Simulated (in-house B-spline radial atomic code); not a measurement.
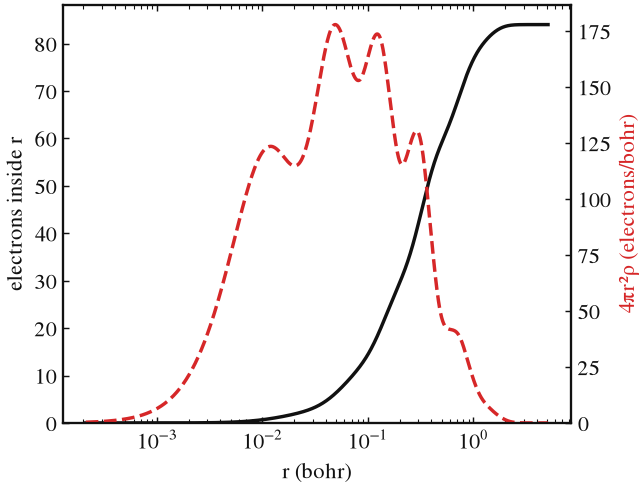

The americium ion Am¹¹⁺ in the configuration [Xe] 4f14 5d10 5f2 6s2 6p2 (high spin). Level of theory: non-relativistic LDA (Slater, VWN5), spin-polarised, spherical fractional occupations, point nucleus, basis-set limit. Computed with an in-house B-spline radial code.

The plot shows the number of electrons inside radius r (solid) and the radial density 4πr²ρ (dashed).

Q: Describe it and give its main numbers.

Answer: The count levels off at 84 electrons. Half of them lie within 0.301 bohr, 90 % within 0.952 bohr and 99 % within 1.78 bohr. The radial density has minima at 0.020, 0.081 and 0.21 bohr, where the count stands at 1.9, 11.5 and 30.9; these part the shells that the density resolves.

Time and hardware: the run behind this took 0.25 s on one thread (processor not recorded).
